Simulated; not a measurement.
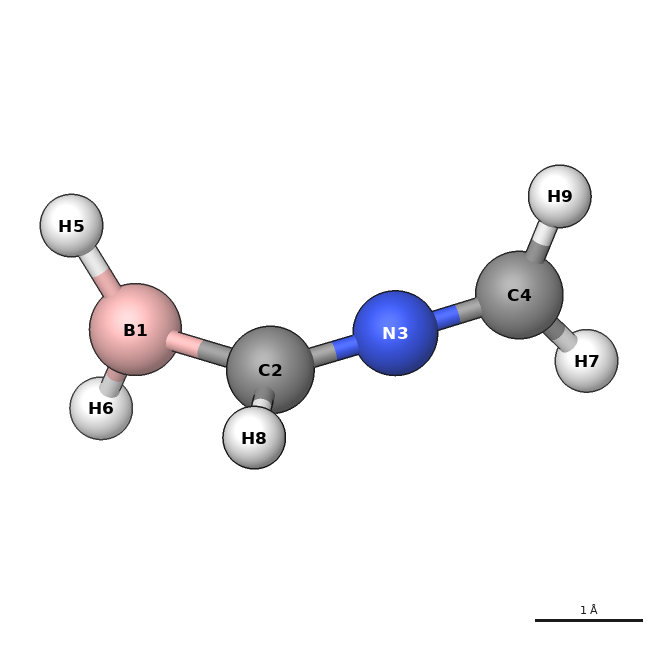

State: charge +1, singlet. The geometry was computed by an optimisation with PBE0-D4/def2-TZVP. No frequency run is at hand to confirm it as a minimum.

Q: How are the neighbours of atom 3 arranged?

A: N3 has 2 neighbours (C2 at 1.24, C4 at 1.24 Å); the arrangement is linear.

Q: How are the neighbours of atom 4 arranged?

A: C4 has 3 neighbours (N3 at 1.24, H7 at 1.09, H9 at 1.09 Å); the arrangement is trigonal planar.

Q: How are the neighbours of atom 2 arranged?

A: C2 has 3 neighbours (B1 at 1.57, N3 at 1.24, H8 at 1.10 Å); the arrangement is trigonal planar.

Q: Describe the coordination of atom 1.

A: B1 has 3 neighbours (C2 at 1.57, H5 at 1.19, H6 at 1.19 Å); the arrangement is trigonal planar.

Timing: the PBE0-D4/def2-TZVP run behind this (9 atoms in its input) took 11 s (wall time) on 2 threads of Intel Xeon 6975P-C. The host was shared, so the time is rough. The program was a development build.
